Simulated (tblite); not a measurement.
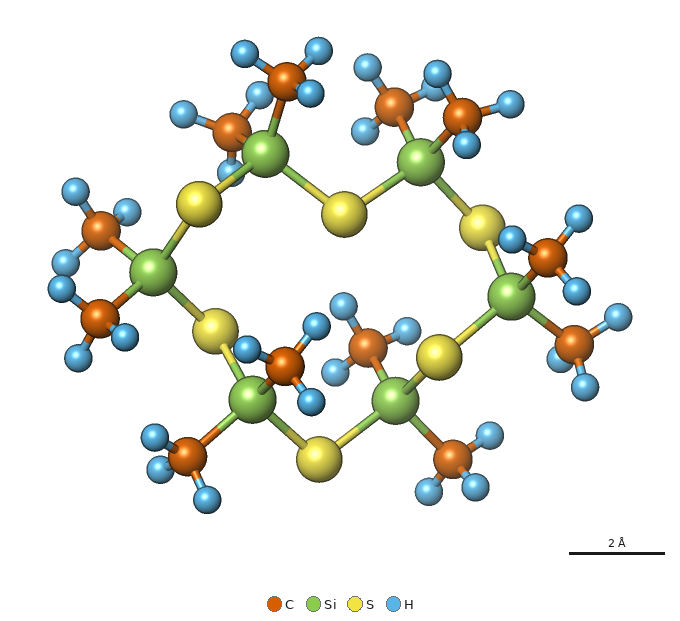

Figure 1. The input geometry (ball-and-stick view, seen at a tilt).

## Geometry relaxation, with input and output: C$_{12}$H$_{36}$S$_{6}$Si$_{6}$ (part 1 of 2)

The run: geometry relaxation of C$_{12}$H$_{36}$S$_{6}$Si$_{6}$, SMILES C[Si]1(C)S[Si](C)(C)S[Si](C)(C)S[Si](C)(C)S[Si](C)(C)S[Si](C)(C)S1. Method and program: GFN2-xTB geometry optimisation, gas phase (tblite 0.8.0).

**Input**
```
{"job": {"kind": "relax", "xc": "GFN2-xTB", "basis": "xTB"}, "charge": 0, "multiplicity": 1}
C      3.210900     2.616600    -1.252300
Si     2.308600     1.902400     0.186800
C      3.516300     1.509600     1.558000
S      0.951900     3.314800     1.056100
Si    -0.547100     3.754700    -0.380100
C      0.224800     4.338600    -1.974600
C     -1.539000     5.175500     0.306300
S     -1.848700     2.155300    -0.881900
Si    -2.710900     1.442200     0.925700
C     -3.928000     2.733900     1.536500
C     -1.552900     1.024900     2.285100
S     -3.965700    -0.240100     0.464000
Si    -2.732500    -1.763900    -0.404900
C     -3.944400    -3.177300    -0.626800
C     -2.079300    -1.271300    -2.057700
S     -1.243300    -2.377400     0.998000
Si    -0.030400    -3.819500    -0.001900
C     -1.043100    -5.070700    -0.945800
C      0.886000    -4.767400     1.320400
S      1.367400    -3.008400    -1.396900
Si     2.465500    -1.474700    -0.383400
C      3.954700    -1.138700    -1.444000
C      2.969400    -1.973100     1.318900
S      1.185600     0.202800    -0.391400
H      3.497400     3.660000    -1.064900
H      2.602300     2.594100    -2.162600
H      4.124800     2.062100    -1.460000
H      4.342500     0.899400     1.201100
H      3.947700     2.431300     1.960700
H      3.026600     0.986600     2.388400
H     -0.502100     4.878700    -2.581400
H      1.061000     5.022300    -1.783500
H      0.592600     3.504700    -2.577700
H     -2.456100     5.331600    -0.259200
H     -0.958600     6.103700     0.266100
H     -1.810000     5.010000     1.352200
H     -3.410500     3.578400     1.994700
H     -4.591400     2.313500     2.290200
H     -4.544100     3.113700     0.718300
H     -0.684200     0.466300     1.953600
H     -2.047700     0.423000     3.060400
H     -1.180400     1.921500     2.793200
H     -4.872700    -2.815000    -1.077600
H     -4.192300    -3.636300     0.336000
H     -3.561700    -3.951600    -1.282800
H     -1.740000    -2.147200    -2.628800
H     -1.229900    -0.589500    -1.997600
H     -2.851400    -0.788100    -2.658800
H     -0.418300    -5.918300    -1.240000
H     -1.858200    -5.459500    -0.331400
H     -1.462500    -4.652000    -1.858600
H      0.215200    -5.461000     1.826400
H      1.699600    -5.361100     0.886700
H      1.305400    -4.116200     2.080400
H      4.538500    -2.054900    -1.599300
H      4.622300    -0.406100    -0.977700
H      3.676600    -0.761000    -2.429900
H      3.771000    -1.336900     1.699900
H      3.350800    -3.002900     1.334000
H      2.135900    -1.911400     2.021800
```

The first line tells a small driver script what to run in tblite; the rest is the geometry in Å.

Launch command:
```bash
OMP_NUM_THREADS=2 python <driver script> task.json out
```

**Log**
```
step      E/eV     max force
  0   -2017.79712    1.827
  1   -2018.03013    0.889
  2   -2018.11071    0.523
  3   -2018.16524    0.250
  4   -2018.19318    0.192
  5   -2018.20964    0.184
  6   -2018.22259    0.183
  7   -2018.23304    0.136
  8   -2018.24007    0.140
  9   -2018.24508    0.142
 10   -2018.24998    0.130
 11   -2018.25579    0.142
 12   -2018.26171    0.135
 13   -2018.26617    0.090
 14   -2018.26789    0.068
 15   -2018.27168    0.082
 16   -2018.27317    0.099
 17   -2018.27725    0.112
 18   -2018.27913    0.077
 19   -2018.28068    0.070
 20   -2018.28218    0.076
 21   -2018.28456    0.087
 22   -2018.28730    0.092
 23   -2018.29007    0.077
 24   -2018.29265    0.088
 25   -2018.29559    0.101
 26   -2018.29923    0.126
 27   -2018.30295    0.117
 28   -2018.30559    0.077
 29   -2018.30702    0.045
 30   -2018.30787    0.057
 31   -2018.30860    0.056
 32   -2018.30944    0.048
 33   -2018.31041    0.048
 34   -2018.31154    0.065
 35   -2018.31289    0.078
 36   -2018.31452    0.088
 37   -2018.31629    0.085
 38   -2018.31796    0.074
 39   -2018.31932    0.061
 40   -2018.32033    0.064
 41   -2018.32113    0.062
 42   -2018.32174    0.045
 43   -2018.32222    0.040
 44   -2018.32269    0.040
 45   -2018.32325    0.049
 46   -2018.32389    0.053
 47   -2018.32446    0.044
 48   -2018.32484    0.030
 49   -2018.32511    0.028
 50   -2018.32535    0.033
 51   -2018.32556    0.028
 52   -2018.32574    0.022
 53   -2018.32592    0.024
 54   -2018.32619    0.040
 55   -2018.32659    0.057
 56   -2018.32710    0.057
 57   -2018.32759    0.041
 58   -2018.32803    0.039
 59   -2018.32852    0.042
 60   -2018.32913    0.069
 61   -2018.32968    0.064
 62   -2018.33000    0.033
 63   -2018.33015    0.017
```

**Trajectory as extended XYZ (Å, eV, eV/Å), 8 of the 24 frames kept, from step=0 to step=63**
```
60
Properties=species:S:1:pos:R:3:forces:R:3 step=0 energy=-2017.79712
C     3.2109    2.6166   -1.2523    0.6050   0.7390  -1.1900
Si    2.3086    1.9024    0.1868   -0.3390  -0.0110   0.7180
C     3.5163    1.5096    1.5580    0.3580  -0.0050   0.7990
S     0.9519    3.3148    1.0561    0.2880   0.0510   0.7220
Si   -0.5471    3.7547   -0.3801   -0.2000   0.0170  -0.1620
C     0.2248    4.3386   -1.9746    0.5050   0.2340  -0.8190
C    -1.5390    5.1755    0.3063   -0.2690   0.7820   0.5950
S    -1.8487    2.1553   -0.8819    0.0520  -0.3910  -0.8480
Si   -2.7109    1.4422    0.9257   -0.8510   0.0120  -0.3430
C    -3.9280    2.7339    1.5365   -0.4210   0.4870   0.1680
C    -1.5529    1.0249    2.2851    0.9600  -0.2610   1.5320
S    -3.9657   -0.2401    0.4640   -0.2090   0.0100   0.0480
Si   -2.7325   -1.7639   -0.4049   -0.4980  -0.0110   0.3670
C    -3.9444   -3.1773   -0.6268   -0.6760  -0.4480   0.0560
C    -2.0793   -1.2713   -2.0577    0.6660   0.1390  -1.3370
S    -1.2433   -2.3774    0.9980    0.3050   0.2650   0.6720
Si   -0.0304   -3.8195   -0.0019   -0.1490   0.0700   0.0300
C    -1.0431   -5.0707   -0.9458   -0.3270  -0.6020  -0.4900
C     0.8860   -4.7674    1.3204    0.4730  -0.5240   0.5530
S     1.3674   -3.0084   -1.3969    0.1740  -0.0290  -0.5840
Si    2.4655   -1.4747   -0.3834   -0.2920  -0.2350  -0.5740
C     3.9547   -1.1387   -1.4440    1.0110   0.0340  -0.5890
C     2.9694   -1.9731    1.3189    0.4970  -0.5320   1.2970
S     1.1856    0.2028   -0.3914   -1.1140   0.1090  -0.1960
H     3.4974    3.6600   -1.0649   -0.0900  -0.3280  -0.1100
H     2.6023    2.5941   -2.1626    0.2200   0.0450   0.1810
H     4.1248    2.0621   -1.4600   -0.0540   0.0590  -0.0250
H     4.3425    0.8994    1.2011   -0.0690   0.0020   0.0350
H     3.9477    2.4313    1.9607   -0.1380  -0.2320  -0.0600
H     3.0266    0.9866    2.3884    0.2100   0.1660  -0.2270
H    -0.5021    4.8787   -2.5814    0.0850  -0.1020   0.0790
H     1.0610    5.0223   -1.7835   -0.2270  -0.2380  -0.0700
H     0.5926    3.5047   -2.5777   -0.0750   0.2110   0.0830
H    -2.4561    5.3316   -0.2592    0.1100  -0.0480   0.0660
H    -0.9586    6.1037    0.2661   -0.1900  -0.2360   0.0390
H    -1.8100    5.0100    1.3522    0.0350   0.1120  -0.2070
H    -3.4105    3.5784    1.9947   -0.1200  -0.1140  -0.1050
H    -4.5914    2.3135    2.2902    0.0180   0.0350  -0.1190
H    -4.5441    3.1137    0.7183    0.0750  -0.0370   0.2070
H    -0.6842    0.4663    1.9536    0.0310  -0.0810  -0.0600
H    -2.0477    0.4230    3.0604    0.1250   0.1190  -0.3340
H    -1.1804    1.9215    2.7932   -0.0320  -0.1400  -0.1980
H    -4.8727   -2.8150   -1.0776    0.1740  -0.0610   0.2060
H    -4.1923   -3.6363    0.3360   -0.0190   0.0810  -0.2810
H    -3.5617   -3.9516   -1.2828    0.0170  -0.0130   0.0510
H    -1.7400   -2.1472   -2.6288   -0.0530   0.2520   0.2050
H    -1.2299   -0.5895   -1.9976   -0.1270  -0.0150   0.0190
H    -2.8514   -0.7881   -2.6588    0.1240   0.0050   0.1510
H    -0.4183   -5.9183   -1.2400   -0.1410   0.1810   0.0530
H    -1.8582   -5.4595   -0.3314    0.1610   0.1010  -0.1500
H    -1.4625   -4.6520   -1.8586    0.0000  -0.0930   0.0670
H     0.2152   -5.4610    1.8264    0.0680   0.0820  -0.0450
H     1.6996   -5.3611    0.8867   -0.2140   0.2060   0.1310
H     1.3054   -4.1162    2.0804    0.0110  -0.0810   0.0230
H     4.5385   -2.0549   -1.5993   -0.1880   0.3060   0.0180
H     4.6223   -0.4061   -0.9777   -0.1770  -0.1690  -0.1380
H     3.6766   -0.7610   -2.4299    0.0650  -0.0660   0.1670
H     3.7710   -1.3369    1.6999   -0.1560  -0.1150  -0.0220
H     3.3508   -3.0029    1.3340   -0.1470   0.3260   0.0190
H     2.1359   -1.9114    2.0218    0.1380  -0.0220  -0.0720
60
Properties=species:S:1:pos:R:3:forces:R:3 step=3 energy=-2018.16524
C     3.2271    2.6325   -1.2817   -0.0970  -0.1250   0.1800
Si    2.3039    1.9064    0.2076   -0.0470  -0.0100  -0.0940
C     3.5309    1.5074    1.5820   -0.0550   0.0060  -0.0890
S     0.9606    3.3230    1.0982   -0.1120   0.1130   0.1460
Si   -0.5566    3.7625   -0.3909   -0.0190  -0.0420  -0.0020
C     0.2383    4.3454   -2.0008   -0.0710  -0.0480   0.0770
C    -1.5494    5.1985    0.3243    0.0380  -0.0970  -0.0290
S    -1.8455    2.1304   -0.9292    0.0470  -0.1500  -0.0860
Si   -2.7336    1.4419    0.9291    0.1560   0.0140   0.0610
C    -3.9451    2.7511    1.5433    0.0150  -0.0430  -0.0190
C    -1.5250    1.0180    2.3215   -0.0770   0.0390  -0.2110
S    -3.9863   -0.2410    0.4677   -0.1920  -0.0310   0.0280
Si   -2.7493   -1.7658   -0.4053    0.0820  -0.0250  -0.0720
C    -3.9655   -3.1948   -0.6270    0.0560   0.0350   0.0000
C    -2.0607   -1.2663   -2.0920   -0.0410  -0.0180   0.1850
S    -1.2269   -2.3594    1.0351    0.0560   0.1260   0.0500
Si   -0.0368   -3.8250    0.0024    0.0150  -0.0040   0.0350
C    -1.0538   -5.0873   -0.9628    0.0440   0.0910   0.0180
C     0.8988   -4.7811    1.3402   -0.0670   0.0760  -0.0220
S     1.3732   -3.0159   -1.4338   -0.0510  -0.1280  -0.1640
Si    2.4622   -1.4844   -0.3997   -0.0700   0.0810   0.0250
C     3.9832   -1.1361   -1.4627   -0.1560  -0.0140   0.0740
C     2.9810   -1.9853    1.3526   -0.0860   0.0860  -0.2180
S     1.1239    0.2076   -0.4016   -0.1410  -0.0010   0.0080
H     3.4986    3.6587   -1.0728    0.0720   0.1060  -0.1100
H     2.6092    2.5985   -2.1683    0.0510   0.0510  -0.1560
H     4.1297    2.0639   -1.4664    0.0920   0.0290  -0.1060
H     4.3415    0.8979    1.2047    0.0890  -0.0600   0.0510
H     3.9461    2.4282    1.9649    0.0770   0.0710   0.1310
H     3.0352    0.9890    2.3896    0.0500  -0.0670   0.1910
H    -0.5006    4.8773   -2.5842   -0.0140   0.0540  -0.1420
H     1.0592    5.0167   -1.7886    0.1240   0.0580  -0.0840
H     0.5938    3.5086   -2.5830    0.0670  -0.0410  -0.1640
H    -2.4540    5.3320   -0.2552   -0.0890   0.0770   0.0370
H    -0.9636    6.1046    0.2699   -0.0050   0.1640   0.0640
H    -1.8125    5.0179    1.3552   -0.0690   0.1020   0.1680
H    -3.4154    3.5796    1.9924   -0.0400   0.1260   0.0470
H    -4.5964    2.3152    2.2880   -0.1410   0.0320   0.0580
H    -4.5480    3.1179    0.7247   -0.1520   0.1260  -0.0160
H    -0.6756    0.4577    1.9519    0.0810  -0.0570   0.0500
H    -2.0451    0.4186    3.0580    0.0710  -0.0840   0.1020
H    -1.1729    1.9261    2.7930    0.1460   0.0320   0.0770
H    -4.8756   -2.8166   -1.0698   -0.1750  -0.0260   0.0120
H    -4.1996   -3.6394    0.3300   -0.1410  -0.1340   0.0650
H    -3.5620   -3.9553   -1.2808   -0.0440  -0.1070  -0.0190
H    -1.7348   -2.1462   -2.6304    0.1220  -0.0350  -0.1350
H    -1.2273   -0.5827   -1.9992    0.0790   0.0840  -0.0600
H    -2.8476   -0.7829   -2.6586    0.0480   0.0770  -0.0990
H    -0.4211   -5.9185   -1.2417    0.0090  -0.1080  -0.0810
H    -1.8559   -5.4584   -0.3380   -0.0900  -0.0730  -0.0440
H    -1.4670   -4.6570   -1.8634   -0.0840  -0.0550  -0.1430
H     0.2160   -5.4629    1.8296    0.0050  -0.0880   0.1040
H     1.6981   -5.3572    0.8917    0.0980  -0.0560   0.0480
H     1.3099   -4.1196    2.0885    0.0710  -0.0400   0.1440
H     4.5399   -2.0504   -1.6031    0.1500  -0.0700  -0.0960
H     4.6220   -0.4078   -0.9827    0.1280   0.0780  -0.0250
H     3.6820   -0.7612   -2.4308    0.0840   0.0460  -0.1500
H     3.7717   -1.3382    1.7066    0.0600  -0.0030   0.1320
H     3.3495   -3.0017    1.3402    0.0460  -0.1060   0.1260
H     2.1379   -1.9136    2.0282   -0.0030  -0.0320   0.1430
60
Properties=species:S:1:pos:R:3:forces:R:3 step=7 energy=-2018.23304
C     3.2252    2.6293   -1.2803    0.0310   0.0540  -0.0870
Si    2.2902    1.9078    0.2093    0.0280   0.0370   0.0780
C     3.5303    1.5069    1.5867    0.0030  -0.0050   0.0660
S     0.9470    3.3367    1.1226   -0.0210  -0.0560  -0.1100
Si   -0.5624    3.7572   -0.3926   -0.0170   0.0710  -0.0240
C     0.2387    4.3433   -2.0078    0.0260   0.0020  -0.0600
C    -1.5516    5.2012    0.3322   -0.0370   0.0530   0.0440
S    -1.8348    2.1031   -0.9468    0.0620  -0.0020   0.1210
Si   -2.7303    1.4422    0.9296   -0.1190   0.0090  -0.0060
C    -3.9532    2.7563    1.5435   -0.0420   0.0420  -0.0040
C    -1.5184    1.0181    2.3178    0.0600  -0.0250   0.0600
S    -4.0095   -0.2445    0.4717    0.1180   0.0130  -0.0100
Si   -2.7490   -1.7683   -0.4058   -0.0790  -0.0160   0.0150
C    -3.9729   -3.2011   -0.6247   -0.0630  -0.0420   0.0290
C    -2.0535   -1.2655   -2.0910    0.0480   0.0190  -0.0610
S    -1.2133   -2.3369    1.0446    0.0250   0.0130  -0.1290
Si   -0.0366   -3.8240    0.0057   -0.0090  -0.0500  -0.0140
C    -1.0556   -5.0871   -0.9704   -0.0330  -0.0420  -0.0350
C     0.8995   -4.7813    1.3497    0.0300  -0.0340   0.0490
S     1.3679   -3.0326   -1.4590   -0.0030   0.0400   0.1080
Si    2.4461   -1.4796   -0.4079    0.0400  -0.0490  -0.0410
C     3.9816   -1.1357   -1.4662    0.0510   0.0170  -0.0610
C     2.9766   -1.9834    1.3472    0.0060  -0.0350   0.0800
S     1.0917    0.2093   -0.4011    0.0750   0.0080   0.0410
H     3.5062    3.6629   -1.0923   -0.0140  -0.0500  -0.0110
H     2.6242    2.6066   -2.1847    0.0290  -0.0100   0.0160
H     4.1370    2.0720   -1.4806   -0.0470   0.0090   0.0330
H     4.3484    0.8938    1.2163   -0.0560   0.0500   0.0340
H     3.9526    2.4278    1.9811   -0.0310  -0.0710  -0.0190
H     3.0508    0.9851    2.4106    0.0530   0.0280  -0.0170
H    -0.4957    4.8805   -2.6020    0.0590  -0.0280   0.0040
H     1.0687    5.0165   -1.8055   -0.0480  -0.0550  -0.0490
H     0.6003    3.5114   -2.6044   -0.0270   0.0470  -0.0030
H    -2.4619    5.3438   -0.2431    0.0080   0.0280   0.0720
H    -0.9719    6.1193    0.2814   -0.0450  -0.0580   0.0200
H    -1.8207    5.0376    1.3712    0.0140   0.0370  -0.0380
H    -3.4288    3.5928    1.9962   -0.0760  -0.0260  -0.0100
H    -4.6141    2.3245    2.2900    0.0160   0.0460  -0.0510
H    -4.5674    3.1352    0.7313    0.0010   0.0090   0.0540
H    -0.6654    0.4502    1.9598    0.0010   0.0050  -0.0150
H    -2.0270    0.4120    3.0645    0.0670   0.0370  -0.0260
H    -1.1510    1.9218    2.7989    0.0320  -0.0710  -0.0350
H    -4.8940   -2.8253   -1.0618    0.0320  -0.0450   0.0370
H    -4.2209   -3.6573    0.3296   -0.0200  -0.0160  -0.0410
H    -3.5737   -3.9686   -1.2795   -0.0810   0.0130   0.0310
H    -1.7173   -2.1398   -2.6448    0.0300   0.0840   0.0230
H    -1.2203   -0.5738   -2.0080   -0.0040  -0.0220   0.0210
H    -2.8324   -0.7739   -2.6690    0.0680  -0.0150   0.0040
H    -0.4260   -5.9268   -1.2525   -0.0370   0.0510  -0.0060
H    -1.8639   -5.4672   -0.3521    0.0120  -0.0070  -0.0670
H    -1.4769   -4.6701   -1.8799    0.0260  -0.0350   0.0190
H     0.2222   -5.4721    1.8434    0.0440   0.0130   0.0050
H     1.7057   -5.3597    0.9050   -0.0250   0.0220   0.0570
H     1.3187   -4.1313    2.1091   -0.0190  -0.0470   0.0210
H     4.5543   -2.0479   -1.6161   -0.0560   0.0780   0.0070
H     4.6333   -0.4046   -0.9930   -0.0520  -0.0480  -0.0390
H     3.6994   -0.7578   -2.4450    0.0450  -0.0120   0.0230
H     3.7721   -1.3447    1.7224   -0.0600  -0.0260  -0.0520
H     3.3508   -3.0048    1.3587   -0.0390   0.0650  -0.0210
H     2.1446   -1.9190    2.0445    0.0180   0.0020  -0.0280
```

The GFN2-xTB geometry optimisation behind this (60 atoms in its input) took 5.2 s of wall time on 2 threads of Arm Neoverse V2, with a peak memory of 0.19 GiB. The host was shared with other jobs, which can slow a run.
